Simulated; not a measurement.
System: C₄H₁₂F₄S₂Sn.

| atom | x (Å) | y (Å) | z (Å) |
| --- | --- | --- | --- |
| Sn | -0.0032 | 0.0005 | 0.0014 |
| S | -0.0988 | 0.0100 | 2.6499 |
| C | -1.3003 | -1.3579 | 2.7840 |
| C | -1.1923 | 1.4662 | 2.7758 |
| H | -2.1229 | -1.1664 | 2.0686 |
| H | -1.6539 | -1.4380 | 3.8296 |
| H | -0.7587 | -2.2706 | 2.4729 |
| H | -2.0274 | 1.3342 | 2.0613 |
| H | -1.5390 | 1.5786 | 3.8209 |
| H | -0.5828 | 2.3336 | 2.4603 |
| S | 0.1008 | -0.0141 | -2.6469 |
| C | 1.1988 | -1.4669 | -2.7754 |
| C | 1.2971 | 1.3577 | -2.7860 |
| H | 2.0353 | -1.3316 | -2.0632 |
| H | 1.5427 | -1.5794 | -3.8212 |
| H | 0.5930 | -2.3356 | -2.4568 |
| H | 2.1223 | 1.1703 | -2.0723 |
| H | 1.6483 | 1.4375 | -3.8326 |
| H | 0.7532 | 2.2693 | -2.4753 |
| F | 1.9921 | -0.0729 | -0.0882 |
| F | -1.9986 | 0.0746 | 0.0897 |
| F | 0.0704 | 1.9888 | -0.0045 |
| F | -0.0760 | -1.9879 | 0.0081 |

Geometry: PBE-D4/def2-SVP; core potentials replace the inner electrons of Sn.

The calculation used RKS PBE0-D4/def2-TZVP.

### What can the converged electron density and electron localisation function tell about the bonding?

C–S (1.83 Å): ρ is about 1.2 e/Å³ halfway; the ELF peaks at about 0.90 between the atoms, as expected for a shared electron pair.
Sn–S (2.65 Å): ρ at the midpoint is about 0.4 e/Å³; the ELF peaks at about 0.95 in the valence shell of S, 1.0 Å from its nucleus, and drops to about 0.15 between the two atoms.
C–H (1.11 Å): the density is about 2 e/Å³ at the midpoint; the ELF climbs to about 1 towards the hydrogen, as it does in any bond to H (a covalent bond by its length).

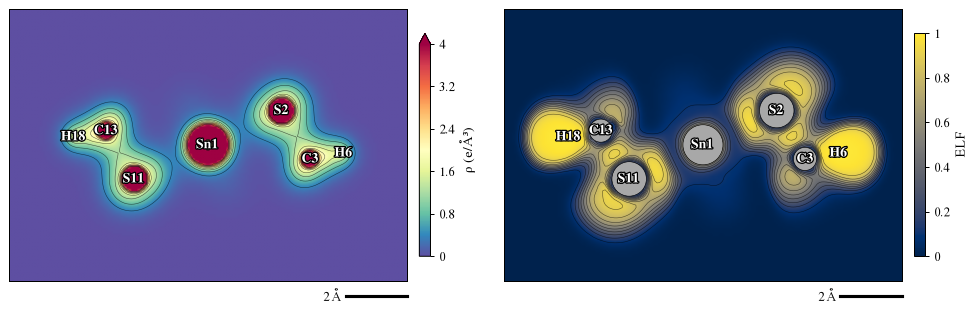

Computed electron density and electron localisation function on the plane of atoms Sn1, S11 and C13, in this order. Grey discs cover the atomic cores in the ELF map. 

Cost: the PBE0-D4/def2-TZVP single point behind this (23 atoms in its input) needed 20 s (wall time) on 4 threads of Arm Neoverse V2. The command was `dft run in.yaml --threads 4 --pin off --events-out ev --progress --plain --max-ram 6963MiB`. The host was shared with other jobs. The program was a development build.
